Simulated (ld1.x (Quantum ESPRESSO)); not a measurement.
# Gallium: generating and testing a PAW potential

Do these settings give a usable potential? It is generated, then checked for transferability, scattering, ghosts and hardness.

Program: ld1.x (Quantum ESPRESSO) 7.5. Reference atom: PBE, scalar-relativistic, spherical and spin-unpolarised. All values are calculated.

## Step 1: Settings

The settings as typed:

```json
{
 "element": "gallium (Ga, Z = 31)",
 "type": "PAW",
 "frozen core": "[Ne]",
 "valence charge": "21",
 "reference configuration": "3s2 3p6 3d10 4s2 4p1",
 "partial waves": "3s (bound): rcut 0.85, rcutus 0.90 bohr; 4s (bound): rcut 0.85, rcutus 0.90 bohr; 3p (bound): rcut 1.00, rcutus 1.30 bohr; 4p (bound): rcut 1.00, rcutus 1.30 bohr; 3d (bound): rcut 0.90, rcutus 1.25 bohr; 3d channel at 1.5 Ry: rcut 0.90, rcutus 1.25 bohr",
 "local potential": "all-electron potential smoothed inside 0.75 bohr (lloc = -2)",
 "core correction": "a·sin(br)/r model core, default radius (core density twice the valence density)",
 "augmentation charge": "BESSEL, radius 0.60 bohr"
}
```

An earlier all-electron run gives the scale for the radii.

All-electron outer shells of the reference configuration (PBE, scalar-relativistic, ld1.x):

```
shell  level (eV)  outermost node (bohr)  outermost maximum (bohr)
   2s    -1262.33                   0.07                      0.18
   2p    -1098.84                      –                      0.15
   3s     -148.13                   0.27                      0.56
   3p      -98.86                   0.24                      0.56
   3d      -19.15                      –                      0.53
   4s       -8.95                   0.81                      1.90
   4p       -2.58                   0.87                      2.53
```

## Step 2: The generation run

Contents of Ga.in:

```
 &input
   title='Ga', zed=31., rel=1, dft='PBE', iswitch=3,
   config='[Ar] 3d10 4s2 4p1',
   nld=3, rlderiv=1.40, eminld=-13.0, emaxld=5.0, deld=0.04
 /
 &inputp
   pseudotype=3, lpaw=.true., tm=.true., lloc=-2, rcloc=0.75,
   nlcc=.true.,
   which_augfun='BESSEL', rmatch_augfun=0.60,
   file_pseudopw='Ga.UPF', file_wfcaegen='ae.wfc', file_wfcncgen='nc.wfc', file_beta='beta', file_chi='chi', file_wfcusgen='us.wfc'
 /
6
3S  1  0   2.00   0.00  0.85  0.90  0.0
4S  2  0   2.00   0.00  0.85  0.90  0.0
3P  2  1   6.00   0.00  1.00  1.30  0.0
4P  3  1   1.00   0.00  1.00  1.30  0.0
3D  3  2  10.00   0.00  0.90  1.25  0.0
3D  3  2   0.00   1.50  0.90  1.25  0.0
 &test
   configts(1)='3s2 3p6 3d10 4s2 4p1'
 /
```

Started as:

```
$ ld1.x < Ga.in > Ga.out
```

What the program wrote to Ga.out (without the banner and most projector matrices):

```text
     Program LD1 v.7.5
     --------------------------- All-electron run ----------------------------

     Ga
     scalar relativistic calculation

     atomic number is 31.00
     dft =PBE   lsd =0 sic =0 latt =0  beta=0.20 tr2=1.0E-14
     Exchange-correlation= PBE
                           (   1   4   3   4   0   0   0)
     mesh =1205 r(mesh) = 101.09016 a.u. xmin = -7.00 dx = 0.01250
     1 Ry =  13.60569312 eV, c = 137.03599908

     n l     nl                  e(Ry)          e(Ha)          e(eV)
     1 0     1S 1( 2.00)      -751.8885      -375.9443    -10229.9645
     2 0     2S 1( 2.00)       -92.7792       -46.3896     -1262.3250
     2 1     2P 1( 6.00)       -80.7630       -40.3815     -1098.8366
     3 0     3S 1( 2.00)       -10.8870        -5.4435      -148.1258
     3 1     3P 1( 6.00)        -7.2660        -3.6330       -98.8592
     3 2     3D 1(10.00)        -1.4078        -0.7039       -19.1544
     4 0     4S 1( 2.00)        -0.6577        -0.3288        -8.9483
     4 1     4P 1( 1.00)        -0.1896        -0.0948        -2.5791

     final scf error:  1.8E-15 reached in  28 iterations

     Etot =   -3887.879138 Ry,   -1943.939569 Ha,  -52897.290452 eV

     Ekin =    3953.977613 Ry,    1976.988806 Ha,   53796.606017 eV
     Encl =   -9369.232565 Ry,   -4684.616282 Ha, -127474.903073 eV
     Eh   =    1678.315257 Ry,     839.157629 Ha,   22834.642352 eV
     Exc  =    -150.939443 Ry,     -75.469722 Ha,   -2053.635748 eV

     normalization and overlap integrals

     s(1S/1S) =  1.000000  <r> =   0.0486  <r2> =    0.0032  r(max) =   0.0319
     s(2S/2S) =  1.000000  <r> =   0.2178  <r2> =    0.0560  r(max) =   0.1833
     s(2P/2P) =  1.000000  <r> =   0.1907  <r2> =    0.0446  r(max) =   0.1464
     s(3S/3S) =  1.000000  <r> =   0.6518  <r2> =    0.4906  r(max) =   0.5647
     s(3P/3P) =  1.000000  <r> =   0.6791  <r2> =    0.5442  r(max) =   0.5647
     s(3D/3D) =  1.000000  <r> =   0.8106  <r2> =    0.8629  r(max) =   0.5305
     s(4S/4S) =  1.000000  <r> =   2.3423  <r2> =    6.3902  r(max) =   1.8984
     s(4P/4P) =  1.000000  <r> =   3.4262  <r2> =   14.2371  r(max) =   2.5307

     ------------------------ End of All-electron run ------------------------

     --------------------- Generating PAW atomic setup --------------------

      Generating local potential from pseudized AE potential:
      Matching radius rcloc =   0.7500
      Enforcing V''(0)=0 (lloc=-2)

      Local pseudo, rcloc= 0.753 Estimated cut-off energy=    55.30 Ry

      Computing core charge for nlcc:

       r > 0.29 : true rho core
       r < 0.29 : rho core = a sin(br)/r    a=  96.81  b=   8.80

      Integrated core pseudo-charge :   4.53
      Wfc-us  3S rcutus= 0.897  Estimated cut-off energy=    64.25 Ry
      Wfc-us  4S rcutus= 0.897  Estimated cut-off energy=   118.64 Ry
      Wfc-us  3P rcutus= 1.305  Estimated cut-off energy=    50.72 Ry
      Wfc-us  4P rcutus= 1.305  Estimated cut-off energy=    96.27 Ry
      Wfc-us  3D rcutus= 1.241  Estimated cut-off energy=    76.04 Ry
      Wfc-us  3D rcutus= 1.241  Estimated cut-off energy=   132.77 Ry

     Required augmentation: BESSEL   radius:    0.600000
     Suggested rho cutoff for augmentation: 274.78 Ry

     Estimated PAW energy = -618.137146 Ryd

     The PAW screened D coefficients
    13.66018     3.69441     0.00000     0.00000     0.00000     0.00000
     3.69441     0.98058     0.00000     0.00000     0.00000     0.00000
     0.00000     0.00000    -4.40675     0.99780     0.00000     0.00000
     0.00000     0.00000     0.99780     0.06635     0.00000     0.00000
     0.00000     0.00000     0.00000     0.00000    -2.26948    -1.23689
     0.00000     0.00000     0.00000     0.00000    -1.23689    -2.73524

     The PAW descreened D coefficients (US)
     0.59553    -0.19033     0.00000     0.00000     0.00000     0.00000
    -0.19033    -0.18986     0.00000     0.00000     0.00000     0.00000
     0.00000     0.00000    19.48637    -3.67062     0.00000     0.00000
     0.00000     0.00000    -3.67062    -5.19255     0.00000     0.00000
     0.00000     0.00000     0.00000     0.00000    19.81625     6.60444
     0.00000     0.00000     0.00000     0.00000     6.60444    -3.48003

     ------------------- End of pseudopotential generation -------------------

     [... the all-electron block is printed once more ...]


     Computing logarithmic derivative in   1.39764
     Computing logarithmic derivative in   1.39764
     Computing the partial wave expansion
     R is outside the sphere for l=    0 j= 0.00
     R is outside the sphere for l=    0 j= 0.00
     R is outside the sphere for l=    1 j= 0.00
     R is outside the sphere for l=    1 j= 0.00
     R is outside the sphere for l=    2 j= 0.00
     R is outside the sphere for l=    2 j= 0.00

     ---------------------- Testing the pseudopotential ----------------------

     Ga
     scalar relativistic calculation

     atomic number is 31.00   valence charge is 21.00
     dft = SLA  PW   PBX  PBC   lsd =0 sic =0 latt =0  beta=0.20 tr2=1.0E-14
     mesh =1205 r(mesh) = 101.09016 xmin = -7.00 dx = 0.01250

     n l     nl             e AE (Ry)        e PS (Ry)    De AE-PS (Ry)
     1 0     3S   1( 2.00)      -10.88704      -10.88697       -0.00008
     2 1     3P   1( 6.00)       -7.26602       -7.26588       -0.00014
     3 2     3D   1(10.00)       -1.40782       -1.40771       -0.00012
     2 0     4S   1( 2.00)       -0.65769       -0.65766       -0.00003
     3 1     4P   1( 1.00)       -0.18956       -0.18956        0.00000

     eps = 6.4E-15  iter =  9

     Etot =   -3887.879138 Ry,   -1943.939569 Ha,  -52897.290452 eV
     Etotps =  -618.136819 Ry,    -309.068410 Ha,   -8410.179873 eV

     Ekin =     572.007174 Ry,     286.003587 Ha,    7782.554074 eV
     Encl =   -1490.773048 Ry,    -745.386524 Ha,  -20283.000607 eV
     Ehrt =     451.568874 Ry,     225.784437 Ha,    6143.907530 eV
     Ecxc =    -150.939820 Ry,     -75.469910 Ha,   -2053.640869 eV
     (Ecc =     -21.464177 Ry,     -10.732089 Ha,    -292.035011 eV)

     ---------------------- End of pseudopotential test ----------------------
```

Wall time 2.3 s (1 thread, shared host). (Generation and the later configuration tests together.)

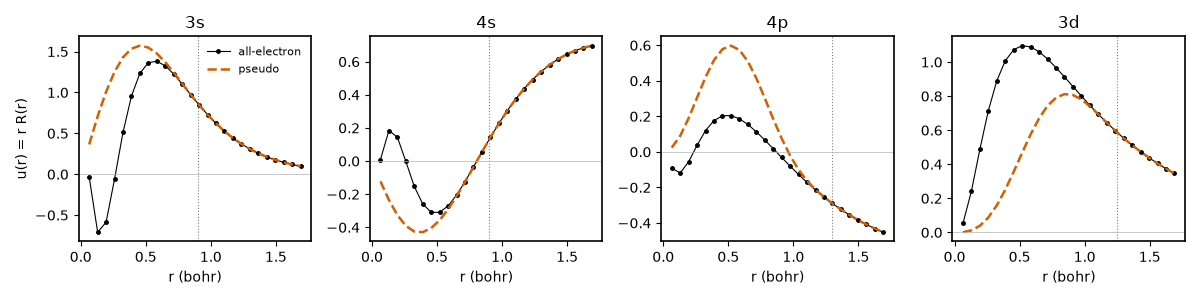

Bound waves of the atom and their pseudo partners (3s, 4s, 4p, 3d), with the matching radii dotted. The curves join 26 sampled radii, too few to resolve the innermost nodes.

## Step 3: Testing the new file in other configurations

Contents of Ga.test.in:

```
 &input
   title='Ga', zed=31., rel=1, dft='PBE', iswitch=2,
   config='[Ar] 3d10 4s2 4p1'
 /
 &test
   file_pseudo='Ga.UPF', nconf=8,
   configts(1)='3s2 3p6 3d10 4s2 4p1',
   configts(2)='3s2 3p6 3d10 4s2 4p0',
   configts(3)='3s2 3p6 3d10 4s1 4p0',
   configts(4)='3s2 3p6 3d10 4s0 4p0',
   configts(5)='3s2 3p6 3d10 4s2 4p0.5',
   configts(6)='3s1 3p6 3d10 4s2 4p1',
   configts(7)='3s2 3p6 3d10 4s2 4p1.3',
   configts(8)='3s2 3p6 3d9 4s2 4p2'
 /
```

Started as:

```
$ ld1.x < Ga.test.in > Ga.test.out
```

Ga.test.out, the pseudopotential blocks:

```text
     ---------------------- Testing the pseudopotential ----------------------

     Ga
     scalar relativistic calculation

     atomic number is 31.00   valence charge is 21.00
     dft =SLA  PW   PBX  PBC   lsd =0 sic =0 latt =0  beta=0.20 tr2=1.0E-14
     mesh =1205 r(mesh) = 101.09016 xmin = -7.00 dx = 0.01250

     n l     nl             e AE (Ry)        e PS (Ry)    De AE-PS (Ry)
     1 0     3S   1( 2.00)      -10.88704      -10.88697       -0.00008
     2 1     3P   1( 6.00)       -7.26602       -7.26588       -0.00014
     3 2     3D   1(10.00)       -1.40782       -1.40771       -0.00012
     2 0     4S   1( 2.00)       -0.65769       -0.65766       -0.00003
     3 1     4P   1( 1.00)       -0.18956       -0.18956        0.00000

     eps = 6.0E-15  iter =  9

     Etot =   -3887.879138 Ry,   -1943.939569 Ha,  -52897.290452 eV
     Etotps =  -618.136819 Ry,    -309.068410 Ha,   -8410.179871 eV

     Ekin =     572.007174 Ry,     286.003587 Ha,    7782.554076 eV
     Encl =   -1490.773048 Ry,    -745.386524 Ha,  -20283.000608 eV
     Ehrt =     451.568874 Ry,     225.784437 Ha,    6143.907529 eV
     Ecxc =    -150.939820 Ry,     -75.469910 Ha,   -2053.640869 eV
     (Ecc =     -21.464177 Ry,     -10.732089 Ha,    -292.035011 eV)

     ---------------------- End of pseudopotential test ----------------------

     ---------------------- Testing the pseudopotential ----------------------

     Ga
     [...]
     n l     nl             e AE (Ry)        e PS (Ry)    De AE-PS (Ry)
     1 0     3S   1( 2.00)      -11.49565      -11.49869        0.00304
     2 1     3P   1( 6.00)       -7.87490       -7.87679        0.00189
     3 2     3D   1(10.00)       -2.01549       -2.01718        0.00170
     2 0     4S   1( 2.00)       -1.20034       -1.20015       -0.00019
     3 1     4P   1( 0.00)       -0.66647       -0.66662        0.00015

     eps = 9.0E-15  iter = 17

     Etot =   -3887.461073 Ry,   -1943.730537 Ha,  -52891.602393 eV
     Etotps =  -617.718657 Ry,    -308.859329 Ha,   -8404.490485 eV
     dEtot_ae =       0.418065 Ry
     dEtot_ps =       0.418162 Ry,   Delta E=      -0.000098 Ry

     [...]
     ---------------------- End of pseudopotential test ----------------------

     ---------------------- Testing the pseudopotential ----------------------

     Ga
     [...]
     n l     nl             e AE (Ry)        e PS (Ry)    De AE-PS (Ry)
     1 0     3S   1( 2.00)      -12.38148      -12.38431        0.00283
     2 1     3P   1( 6.00)       -8.76072       -8.76305        0.00233
     3 2     3D   1(10.00)       -2.89274       -2.89480        0.00207
     2 0     4S   1( 1.00)       -1.91606       -1.91585       -0.00021
     3 1     4P   1( 0.00)       -1.30377       -1.30531        0.00154

     eps = 2.0E-15  iter = 21

     Etot =   -3885.908206 Ry,   -1942.954103 Ha,  -52870.474558 eV
     Etotps =  -616.165836 Ry,    -308.082918 Ha,   -8383.363282 eV
     dEtot_ae =       1.970932 Ry
     dEtot_ps =       1.970983 Ry,   Delta E=      -0.000051 Ry

     [...]
     ---------------------- End of pseudopotential test ----------------------

     ---------------------- Testing the pseudopotential ----------------------

     Ga
     [...]
     n l     nl             e AE (Ry)        e PS (Ry)    De AE-PS (Ry)
     1 0     3S   1( 2.00)      -13.35950      -13.36232        0.00282
     2 1     3P   1( 6.00)       -9.73803       -9.74086        0.00283
     3 2     3D   1(10.00)       -3.85756       -3.86005        0.00249
     2 0     4S   1( 0.00)       -2.68834       -2.68816       -0.00018
     3 1     4P   1( 0.00)       -1.99942       -2.00811        0.00869  !

     eps = 6.6E-15  iter = 12

     Etot =   -3883.609747 Ry,   -1941.804873 Ha,  -52839.202424 eV
     Etotps =  -613.867338 Ry,    -306.933669 Ha,   -8352.090620 eV
     dEtot_ae =       4.269391 Ry
     dEtot_ps =       4.269481 Ry,   Delta E=      -0.000090 Ry

     [...]
     ---------------------- End of pseudopotential test ----------------------

     ---------------------- Testing the pseudopotential ----------------------

     Ga
     [...]
     n l     nl             e AE (Ry)        e PS (Ry)    De AE-PS (Ry)
     1 0     3S   1( 2.00)      -11.16907      -11.17000        0.00094
     2 1     3P   1( 6.00)       -7.54816       -7.54853        0.00037
     3 2     3D   1(10.00)       -1.68964       -1.68997        0.00032
     2 0     4S   1( 2.00)       -0.91338       -0.91324       -0.00014
     3 1     4P   1( 0.50)       -0.41320       -0.41325        0.00005

     eps = 3.5E-15  iter = 18

     Etot =   -3887.729917 Ry,   -1943.864958 Ha,  -52895.260192 eV
     Etotps =  -617.987575 Ry,    -308.993788 Ha,   -8408.149303 eV
     dEtot_ae =       0.149221 Ry
     dEtot_ps =       0.149244 Ry,   Delta E=      -0.000023 Ry

     [...]
     ---------------------- End of pseudopotential test ----------------------

     ---------------------- Testing the pseudopotential ----------------------

     Ga
     [...]
     n l     nl             e AE (Ry)        e PS (Ry)    De AE-PS (Ry)
     1 0     3S   1( 1.00)      -12.34532      -12.30507       -0.04025  !
     2 1     3P   1( 6.00)       -8.70792       -8.62844       -0.07948  !
     3 2     3D   1(10.00)       -2.78038       -2.70906       -0.07132  !
     2 0     4S   1( 2.00)       -1.42685       -1.40834       -0.01851  !
     3 1     4P   1( 1.00)       -0.81928       -0.83939        0.02011  !

     eps = 6.0E-15  iter = 23

     Etot =   -3876.289000 Ry,   -1938.144500 Ha,  -52739.598585 eV
     Etotps =  -606.558244 Ry,    -303.279122 Ha,   -8252.645333 eV
     dEtot_ae =      11.590138 Ry
     dEtot_ps =      11.578575 Ry,   Delta E=       0.011563 Ry

     [...]
     ---------------------- End of pseudopotential test ----------------------

     ---------------------- Testing the pseudopotential ----------------------

     Ga
     [...]
     n l     nl             e AE (Ry)        e PS (Ry)    De AE-PS (Ry)
     1 0     3S   1( 2.00)      -10.74610      -10.74595       -0.00014
     2 1     3P   1( 6.00)       -7.12502       -7.12514        0.00011
     3 2     3D   1(10.00)       -1.26683       -1.26695        0.00012
     2 0     4S   1( 2.00)       -0.52577       -0.52585        0.00008
     3 1     4P   1( 1.30)       -0.07511       -0.07512        0.00001

     eps = 5.8E-15  iter = 17

     Etot =   -3887.918382 Ry,   -1943.959191 Ha,  -52897.824395 eV
     Etotps =  -618.176069 Ry,    -309.088034 Ha,   -8410.713889 eV
     dEtot_ae =      -0.039244 Ry
     dEtot_ps =      -0.039250 Ry,   Delta E=       0.000006 Ry

     [...]
     ---------------------- End of pseudopotential test ----------------------

     ---------------------- Testing the pseudopotential ----------------------

     Ga
     [...]
     n l     nl             e AE (Ry)        e PS (Ry)    De AE-PS (Ry)
     1 0     3S   1( 2.00)      -11.61039      -11.48427       -0.12612  !
     2 1     3P   1( 6.00)       -7.97353       -7.79884       -0.17469  !
     3 2     3D   1( 9.00)       -2.06260       -1.90065       -0.16195  !
     2 0     4S   1( 2.00)       -0.83426       -0.79393       -0.04033  !
     3 1     4P   1( 2.00)       -0.28571       -0.29470        0.00899  !

     eps = 1.0E-15  iter = 29

     Etot =   -3886.386008 Ry,   -1943.193004 Ha,  -52876.975387 eV
     Etotps =  -616.706075 Ry,    -308.353038 Ha,   -8390.713606 eV
     dEtot_ae =       1.493130 Ry
     dEtot_ps =       1.430744 Ry,   Delta E=       0.062386 Ry

     [...]
     ---------------------- End of pseudopotential test ----------------------
```

The tests as a table, with energies relative to 3s2 3p6 3d10 4s2 4p1.

```tsv
valence configuration	charge	ΔE all-electron (eV)	error AE − PS (meV)
3s2 3p6 3d10 4s2 4p0	+1	5.688	-1.3
3s2 3p6 3d10 4s1 4p0	+2	26.816	-0.7
3s2 3p6 3d10 4s0 4p0	+3	58.088	-1.2
3s2 3p6 3d10 4s2 4p0.5	+0.5	2.030	-0.3
3s1 3p6 3d10 4s2 4p1	+1	157.692	+157
3s2 3p6 3d10 4s2 4p1.3	-0.3	-0.534	+0.1
3s2 3p6 3d9 4s2 4p2	0	20.315	+849
```

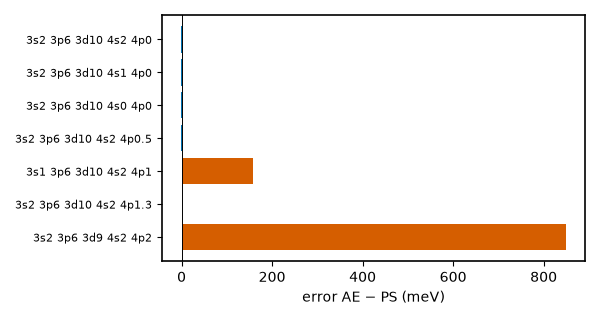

Error of the potential in each test configuration.

## Step 4: Does it scatter like the atom?

Taken from the files of the generation run. The phase is arctan(r·u′/u) with u = r·R, unwrapped, with energies in Ry. A pole is an energy at which the radial function vanishes at the test radius. The pseudo phase is shifted by a multiple of π to meet the all-electron one at the reference energy. Levels narrower than the energy grid can be missing from the poles. Left out: p, where the overlap operator is not positive , so their phases aren't trusted. The last column is the largest difference on the grid between −1 and +1 Ry.

| channel | radius (bohr) | reference (Ry) | poles AE | poles PS | window around the reference with phases within 0.05 rad (Ry) | largest difference near zero (rad) |
| --- | --- | --- | --- | --- | --- | --- |
| s | 1.40 | -0.66 | -10.55 | -10.55 | the whole range | 0.000 |
| d | 1.40 | -1.41 | -0.48 | -0.48 | the whole range | 0.000 |

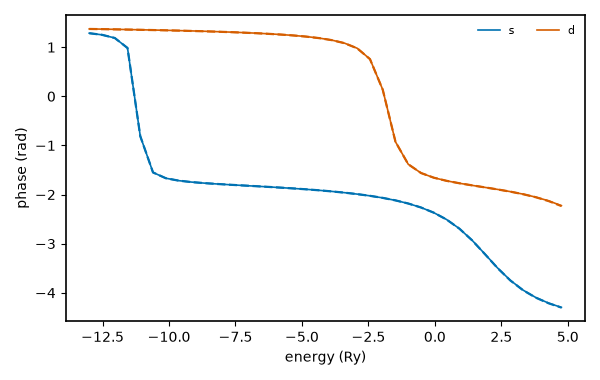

All-electron (solid) and pseudo (dashed) phases against energy.

## Step 5: Cutoff and ghost test in a Bessel basis

This step uses the generator's waves and projectors in a separate script. Basis: spherical Bessel functions vanishing at 20 bohr, q² up to the cutoff; potential fixed at the reference.

No cutoffs are read. The overlap operator is not positive in p (lowest eigenvalue -8.145), so the test is not defined there. The ghost test is not conclusive.

## Step 6: Summary of results

| quantity | value |
| --- | --- |
| cutoffs | not determined |
| bound ghosts | not determined |
| largest test error (AE − PS) | +849 meV, for 3s2 3p6 3d9 4s2 4p2 |
| largest phase difference near zero energy, channels read | 0.000 rad |
| lowest eigenvalue of the overlap (Bessel basis) | -8.145 (p) |

In words: The overlap operator is not positive definite in p, so a plane-wave run would break down once the basis is large enough. By total energies transferability is poor: the largest error is 849 meV on 20.3 eV, for 3s2 3p6 3d9 4s2 4p2. No cutoffs are read. Ghosts could not be judged. Near zero energy the phases of the channels with partial waves that could be evaluated agree within 0.001 rad. All of this concerns the isolated atom, not yet a solid.
